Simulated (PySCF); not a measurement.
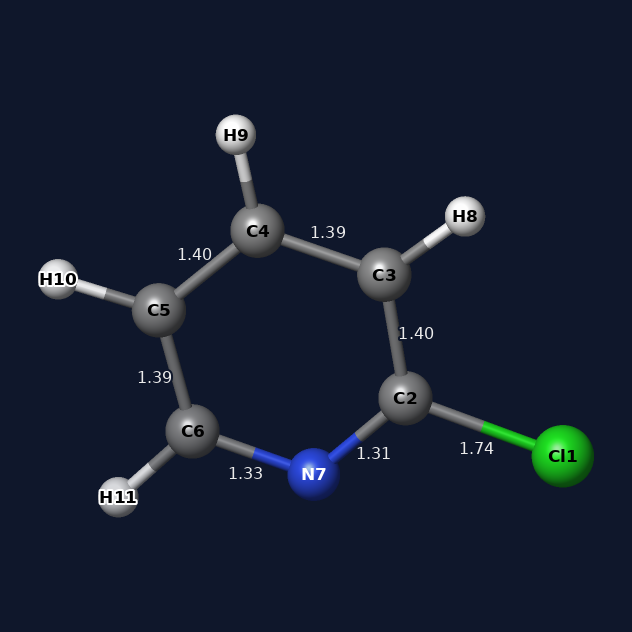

Bond lengths are marked in Å; every bond is drawn as one stick. The computed structure is the end point of a PBE0-D3(BJ)/def2-SVP optimisation. No frequency run is at hand to confirm it as a minimum.

Assign a bond order to each marked bond.

Cl1–C2 single; C2–C3 aromatic; C2–N7 aromatic; C3–C4 aromatic; C4–C5 aromatic; C5–C6 aromatic; C6–N7 aromatic.

Give the structure as SMILES.

Clc1ccccn1

Time and hardware: the PBE0-D3(BJ)/def2-SVP geometry optimisation behind this (11 atoms in its input) took 34 s of wall time on one thread (processor not recorded).
